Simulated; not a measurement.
Nudged elastic band of GaH₄F

- system: GaH₄F
- method: RKS PBE-D4/def2-SVP

One setting was made poor on purpose. It belongs to a series of runs on one base structure; here: band between the two ends. Figures and captions count atoms from 1; the log counts them from 0 in places.

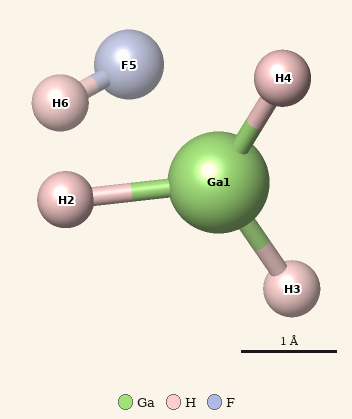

**Figure 1.** The input geometry (ball-and-stick view, seen at a tilt; atoms are numbered from 1 in the order of the input). Sticks mark near contacts. Bond lengths as drawn: F–H 0.96 Å and Ga–H 1.57 to 1.63 Å.

## Input
```yaml
crystal:
  periodic: [false, false, false]
  atoms:
    - { symbol: Ga, position_ang: [0.004532, 0.062321, 0.010266] }
    - { symbol: H, position_ang: [0.010855, 0.244638, 1.625171] }
    - { symbol: H, position_ang: [1.394293, 0.165772, -0.719985] }
    - { symbol: H, position_ang: [-1.398327, 0.097266, -0.701236] }
    - { symbol: F, position_ang: [0.064485, -2.048323, 0.898684] }
    - { symbol: H, position_ang: [0.052562, -1.433574, 1.6394] }
basis:
  gaussian: { orbitals: def2-SVP }
hamiltonian:
  xc: pbe
  dispersion: d4
neb:
  order_check: false
  images: 7
  f_tol: 0.03
  max_iterations: 60
  initial_path: linear
  final_atoms:
    - { symbol: Ga, position_ang: [0.01633297, -0.49073606, -0.35987252] }
    - { symbol: H, position_ang: [0.015292, 0.1733718, 2.09650172] }
    - { symbol: H, position_ang: [1.43561695, 0.14199435, -0.58598771] }
    - { symbol: H, position_ang: [-1.43587715, 0.0699873, -0.56647564] }
    - { symbol: F, position_ang: [0.06189703, -2.20873435, 0.11319526] }
    - { symbol: H, position_ang: [0.0351382, -0.59778304, 2.05493889] }
```

Run as:
```bash
dft run input.yaml --threads 1 --pin off --max-ram 2048MiB --backend cpu --events-out ev --progress --plain --runs-dir out
```

## The program's output
```
Engine: dft, aarch64-unknown-linux-gnu
Functional definition: PBE
  parameter kappa = 0.804
  parameter beta = 0.06672455060314922
  exchange = pbe_x(kappa = kappa, mu = beta*pi^2/3)
  correlation = pbe_c(beta = beta)
735 factors; their error is unknown
mean field evaluation 1: about -55137.4566 eV, gradient 3.9e1 eV
mean field evaluation 2: about -55134.4357 eV, gradient 6.3e1 eV
mean field evaluation 4: about -55139.5959 eV, gradient 3.0e0 eV
mean field evaluation 8: about -55139.6078 eV, gradient 7.4e-2 eV
mean field -55139.57584155 eV, -2026.3420372301 hartree, gradient 5.9e-5 eV, S^2 0.000000; 0 other end points of the search recorded, 0 dependent functions left out
the calculation of the forces begins
reference -55139.57587735 eV, -2026.3420385456 hartree; 22, 22 occupied and 44, 44 virtual orbitals, 735 factors
735 factors; their error is unknown
mean field evaluation 16: about -55136.8403 eV, gradient 4.7e1 eV
mean field -55140.14350272 eV, -2026.3628983932 hartree, gradient 4.5e-5 eV, S^2 0.000000; 0 other end points of the search recorded, 0 dependent functions left out
[... from here on the field's lines of each further geometry are left out, up to the last ...]
NEB iter   1: max|band force component| = 3.476e0 eV/Å  barrier→ = 1.2061 eV  barrier← = 1.7752 eV  Δτ_max = 0.1998 Å  (217 SCF iters)
NEB iter   2: max|band force component| = 3.475e0 eV/Å  barrier→ = 0.7375 eV  barrier← = 1.3066 eV  Δτ_max = 0.2000 Å  (194 SCF iters)
NEB iter   3: max|band force component| = 7.530e0 eV/Å  barrier→ = 0.2967 eV  barrier← = 0.8658 eV  Δτ_max = 0.1013 Å  (209 SCF iters)
NEB iter   4: max|band force component| = 1.518e0 eV/Å  barrier→ = 0.1697 eV  barrier← = 0.7388 eV  Δτ_max = 0.1252 Å  (184 SCF iters)
NEB iter   5: max|band force component| = 5.012e-1 eV/Å  barrier→ = 0.1458 eV  barrier← = 0.7149 eV  CI = image 3  Δτ_max = 0.0778 Å  (182 SCF iters)
NEB iter   6: max|band force component| = 4.115e-1 eV/Å  barrier→ = 0.1833 eV  barrier← = 0.7524 eV  CI = image 3  Δτ_max = 0.0298 Å  (183 SCF iters)
NEB iter   7: max|band force component| = 1.318e-1 eV/Å  barrier→ = 0.1708 eV  barrier← = 0.7399 eV  CI = image 3  Δτ_max = 0.0201 Å  (177 SCF iters)
NEB iter   8: max|band force component| = 9.918e-2 eV/Å  barrier→ = 0.1700 eV  barrier← = 0.7391 eV  CI = image 3  Δτ_max = 0.0110 Å  (156 SCF iters)
NEB iter   9: max|band force component| = 3.011e-2 eV/Å  barrier→ = 0.1698 eV  barrier← = 0.7390 eV  CI = image 3  Δτ_max = 0.0023 Å  (150 SCF iters)
the calculation of the forces begins
reference -55140.12601997 eV, -2026.3622559139 hartree; 22, 22 occupied and 44, 44 virtual orbitals, 735 factors
735 factors; their error is unknown
mean field evaluation 640: about -55139.4036 eV, gradient 8.2e-5 eV
mean field -55139.40355556 eV, -2026.3357058369 hartree, gradient 8.2e-5 eV, S^2 0.000000; 1 other end points of the search recorded, 0 dependent functions left out
the calculation of the forces begins
reference -55139.40359231 eV, -2026.3357071874 hartree; 22, 22 occupied and 44, 44 virtual orbitals, 735 factors
NEB iter  10: max|band force component| = 1.345e-2 eV/Å  barrier→ = 0.1698 eV  barrier← = 0.7390 eV  CI = image 3  Δτ_max = 0.0000 Å  (298 SCF iters)
```

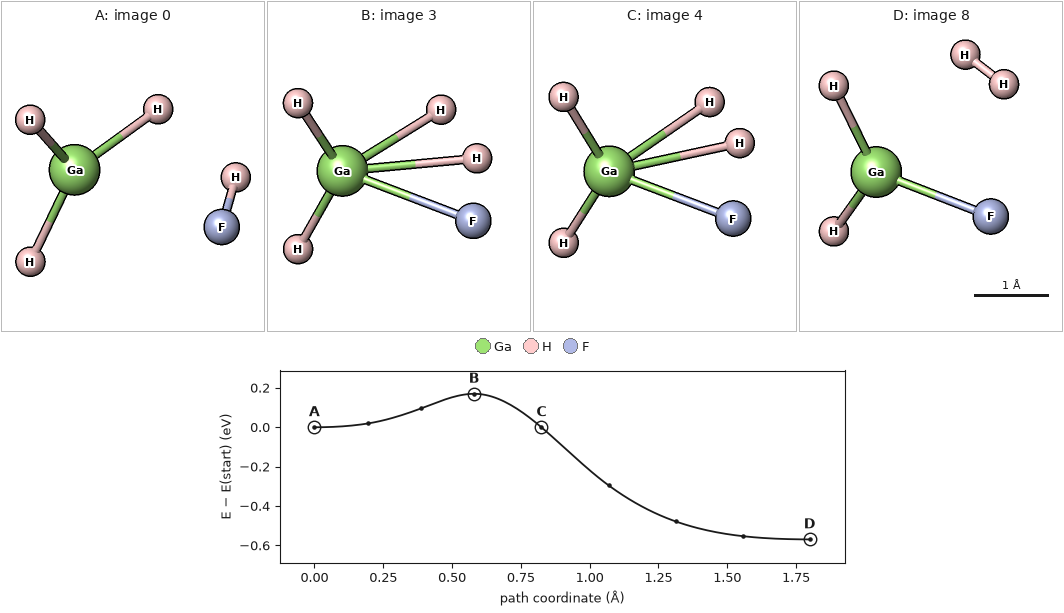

**Figure 2.** Images of the last band (counted from 0; ball-and-stick, seen at a tilt) above the energy along the path; the line is a cubic interpolation that uses the forces. The highest image is number 3, 0.170 eV above the start and 0.739 eV above the end (the climbing image); the end lies 0.569 eV below the start. The path is 1.80 Å long. The band converged in 10 iterations.

```
Total energy: -55139.47057339 eV, -2026.3381686967 hartree
Atom 0 at     0.009728    -0.158651    -0.080398 Å, force    -0.000628     0.002911    -0.002294 eV/Å
Atom 1 at     0.017132     0.019422     1.695449 Å, force     0.000140    -0.001012    -0.000708 eV/Å
Atom 2 at     1.437117     0.144486    -0.644250 Å, force    -0.000604    -0.000720     0.000816 eV/Å
Atom 3 at    -1.438431     0.072492    -0.625097 Å, force     0.000834    -0.000258     0.000737 eV/Å
Atom 4 at     0.060688    -1.967215     0.840666 Å, force     0.000583    -0.002580    -0.000069 eV/Å
Atom 5 at     0.042165    -1.022433     1.565929 Å, force    -0.000324     0.001659     0.001518 eV/Å
Dipole moment:    -0.005599     0.219001    -0.035838 e Å
this run last wrote the band of iteration 10 to [file]
```

## The last band as extended XYZ (Å, eV, eV/Å)
```
6
Properties=species:S:1:pos:R:3:forces:R:3 image=0 energy=-55139.64035
Ga    0.0045    0.0623    0.0103    0.0015  -0.0048   0.0206
H     0.0109    0.2446    1.6252   -0.0009   0.0119  -0.0008
H     1.3943    0.1658   -0.7200    0.0012  -0.0044  -0.0007
H    -1.3983    0.0973   -0.7012   -0.0010  -0.0059  -0.0004
F     0.0645   -2.0483    0.8987   -0.0021   0.0053   0.0001
H     0.0526   -1.4336    1.6394    0.0013  -0.0022  -0.0189
6
Properties=species:S:1:pos:R:3:forces:R:3 image=1 energy=-55139.62124
Ga    0.0077    0.0142   -0.0099   -0.0022   0.0925   0.0312
H     0.0104    0.1549    1.6332   -0.0029   0.1019  -0.0295
H     1.4186    0.1525   -0.6848   -0.0191   0.0027  -0.0363
H    -1.4131    0.0836   -0.6746    0.0188   0.0040  -0.0364
F     0.0599   -2.0219    0.9106    0.0014  -0.0469   0.0282
H     0.0448   -1.2952    1.5778    0.0040  -0.1542   0.0429
6
Properties=species:S:1:pos:R:3:forces:R:3 image=2 energy=-55139.54483
Ga    0.0078   -0.0656   -0.0422   -0.0057   0.2589   0.0892
H     0.0154    0.0758    1.6558   -0.0064   0.1736  -0.1143
H     1.4315    0.1451   -0.6603   -0.0171  -0.0133  -0.0529
H    -1.4325    0.0732   -0.6418    0.0174  -0.0122  -0.0530
F     0.0616   -1.9806    0.8935    0.0006  -0.0333   0.1666
H     0.0446   -1.1598    1.5472    0.0112  -0.3736  -0.0357
6
Properties=species:S:1:pos:R:3:forces:R:3 image=3 energy=-55139.47054
Ga    0.0097   -0.1587   -0.0804   -0.0006   0.0029  -0.0023
H     0.0171    0.0194    1.6954    0.0001  -0.0010  -0.0007
H     1.4371    0.1445   -0.6442   -0.0006  -0.0007   0.0008
H    -1.4384    0.0725   -0.6251    0.0008  -0.0003   0.0007
F     0.0607   -1.9672    0.8407    0.0006  -0.0026  -0.0001
H     0.0422   -1.0224    1.5659   -0.0003   0.0017   0.0015
6
Properties=species:S:1:pos:R:3:forces:R:3 image=4 energy=-55139.64046
Ga    0.0124   -0.2776   -0.1312    0.0119  -0.5616  -0.2385
H     0.0176    0.0119    1.7519    0.0047  -0.1079   0.3088
H     1.4365    0.1397   -0.6347   -0.0066   0.0361   0.0818
H    -1.4373    0.0678   -0.6157    0.0060   0.0369   0.0815
F     0.0606   -1.9889    0.7424   -0.0001  -0.1309  -0.5747
H     0.0386   -0.8648    1.6397   -0.0158   0.7276   0.3411
6
Properties=species:S:1:pos:R:3:forces:R:3 image=5 energy=-55139.93492
Ga    0.0148   -0.3904   -0.1965    0.0087  -0.4314  -0.2623
H     0.0167    0.0679    1.8194   -0.0011   0.1317   0.3278
H     1.4339    0.1223   -0.6303   -0.0138   0.0132   0.0656
H    -1.4338    0.0506   -0.6115    0.0139   0.0144   0.0652
F     0.0609   -2.0302    0.6416    0.0017  -0.1993  -0.5508
H     0.0359   -0.7322    1.7295   -0.0094   0.4714   0.3544
6
Properties=species:S:1:pos:R:3:forces:R:3 image=6 energy=-55140.11812
Ga    0.0165   -0.4783   -0.2611    0.0026  -0.1439  -0.1266
H     0.0148    0.1658    1.8899   -0.0022   0.1299   0.1712
H     1.4328    0.0885   -0.6350   -0.0036  -0.0133   0.0194
H    -1.4311    0.0171   -0.6163    0.0045  -0.0129   0.0193
F     0.0618   -2.0917    0.5457    0.0017  -0.1352  -0.2735
H     0.0336   -0.6133    1.8291   -0.0031   0.1754   0.1901
6
Properties=species:S:1:pos:R:3:forces:R:3 image=7 energy=-55140.19295
Ga    0.0179   -0.5493   -0.3125    0.0005  -0.0298  -0.0330
H     0.0122    0.2872    1.9488   -0.0008   0.0450   0.0530
H     1.4356    0.0355   -0.6513    0.0014  -0.0109   0.0009
H    -1.4314   -0.0359   -0.6327   -0.0009  -0.0108   0.0009
F     0.0630   -2.1617    0.4617    0.0007  -0.0474  -0.0894
H     0.0312   -0.4877    1.9383   -0.0009   0.0539   0.0676
6
Properties=species:S:1:pos:R:3:forces:R:3 image=8 energy=-55140.20950
Ga    0.0195   -0.6123   -0.3500   -0.0019  -0.0046   0.0020
H     0.0087    0.4094    1.9804    0.0001   0.0045   0.0005
H     1.4393   -0.0186   -0.6624    0.0028  -0.0005   0.0003
H    -1.4323   -0.0901   -0.6430   -0.0019   0.0001  -0.0001
F     0.0641   -2.2409    0.3732    0.0010   0.0022  -0.0043
H     0.0291   -0.3594    2.0540   -0.0001  -0.0017   0.0016
```

## Results in brief

```csv
quantity,value
outcome,converged
"highest image above the start",0.170 eV
"highest image above the end",0.739 eV
hardware,"1 thread of Arm Neoverse V1, 24 GiB of memory available, shared host"
wall time,95 s
peak memory,0.11 GiB
```

## Notes

A deliberately poor setting: straight start. Whether the highest image is a saddle point, and of what order, was not checked.
